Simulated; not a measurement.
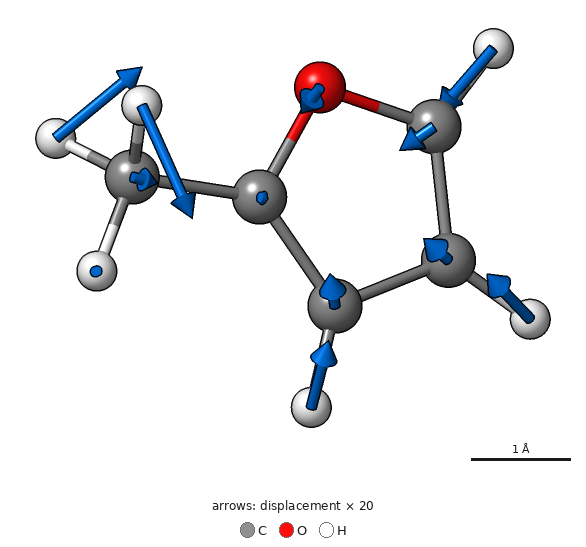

A relaxation of C5H6O. The starting structure is drawn; blue arrows show the displacements, 20 times their true length. The two geometries are superimposed by the best rigid fit.

A ball-and-stick model, seen at a tilt.

The start comes from PBE-D4/def2-SVP.

All numbers below come from an electronic-structure code, RKS PBE0-D4/def2-TZVP. Set-up: force threshold 0.005 eV/Å; at most 150 steps.

Atoms of which element are displaced furthest, and by how much?

Hydrogen: up to 0.065 Å, against 0.022 Å for carbon.

Describe the change and its energy.

Over 8 geometry steps the energy falls by 0.070 eV. Largest force component: 0.66 eV/Å at the start, 0.0034 eV/Å at the end. The largest move after the best rigid fit is that of an H atom, 0.065 Å. Largest moves by element: H 0.065 Å, C 0.022 Å, O 0.021 Å. Some distances before and after: C–C 1.378 → 1.356 Å, C–H 1.095 → 1.077 Å, C–H 1.110 → 1.094 Å, C–O 1.370 → 1.356 Å.

Timing: a run of the PBE0-D4/def2-TZVP relaxation behind this (12 atoms in its input) needed 28 s of wall time on one NVIDIA H100 GPU, with 2 threads of AMD EPYC 7R13. The host and GPU were shared, so the time is rough. The program was a development build.
